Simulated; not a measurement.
# How the Pd(100) surface relaxes

A slab of four planes of Pd, cut to show its Pd(100) face. The atoms were relaxed with PBE. Deeper planes are drawn paler.

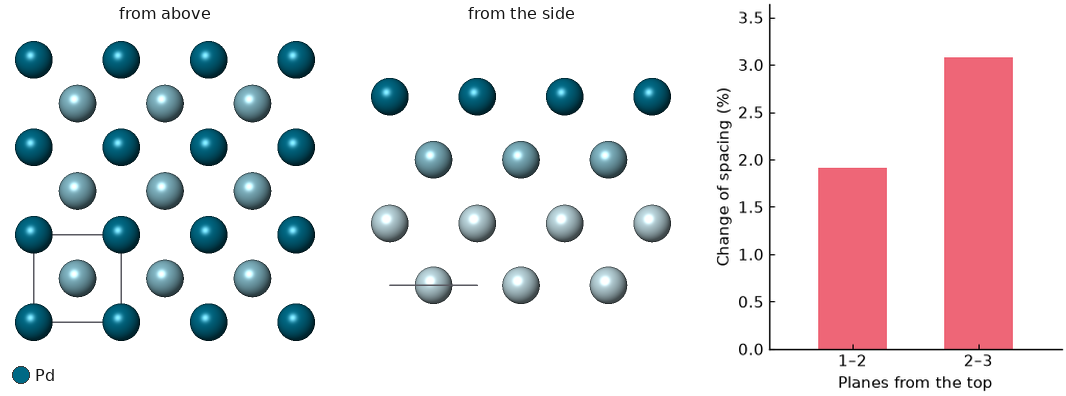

Before relaxing, all planes stood 1.945 Å apart, as in the crystal. The two lowest planes were held in place. The outermost spacing grows to 1.982 Å, by 1.9 %, and the one below it grows by 3.1 %. A surface atom has eight nearest neighbours, an atom inside the crystal twelve. The slab is thin and keeps the crystal's measured lattice constant in the plane, not the one that PBE would give, so the percentages describe this slab better than a thick crystal.

Measured cost: 16 s on 4 threads of Arm Neoverse V1, shared host (relaxation of atoms, PBE, Pd, 4 atoms, k-mesh 11×11×1, cutoff 420 eV).
